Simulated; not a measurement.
# The band structure of 1T-SnBr₂ monolayer in an electric field

1T-SnBr₂ monolayer, with a = 4.300 Å in the plane. Computed with PBE (a plane-wave cutoff of 420 eV and 18 × 18 × 1 k-points). The field stands at right angles to the layer. Each panel has its zero at its own valence-band top.

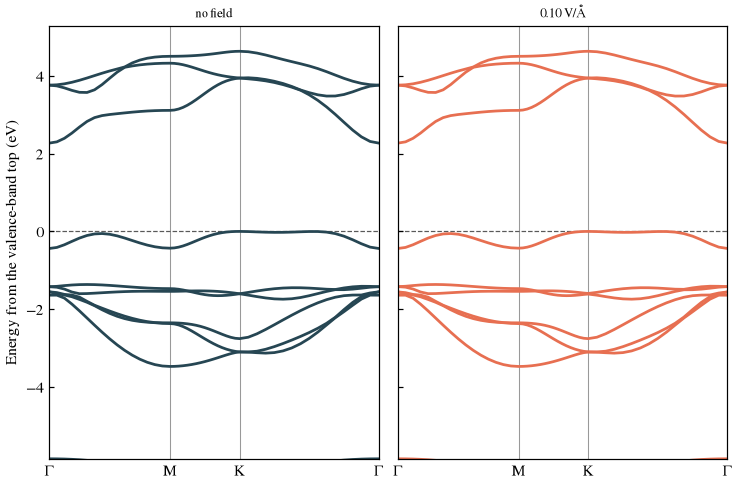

| field | gap on the path (eV) | smallest vertical gap (eV) | valence top | conduction bottom |
| --- | --- | --- | --- | --- |
| no field | 2.27 | 2.71 | K | Γ |
| 0.10 V/Å | 2.27 | 2.71 | K | Γ |

The gap on this path changes by less than 0.01 eV. Gaps from PBE tend to fall short of measured ones, often by a third or more. Spin–orbit coupling is left out.

Wall times of the underlying runs (PBE-D3(BJ), SnBr2, 3 atoms, k-mesh 18×18×1, cutoff 420 eV), all on 2 threads of Arm Neoverse V1, shared host:

| run | wall time |
| --- | --- |
| SCF, bands and DOS | 19 s |
| SCF and bands | 20 s |
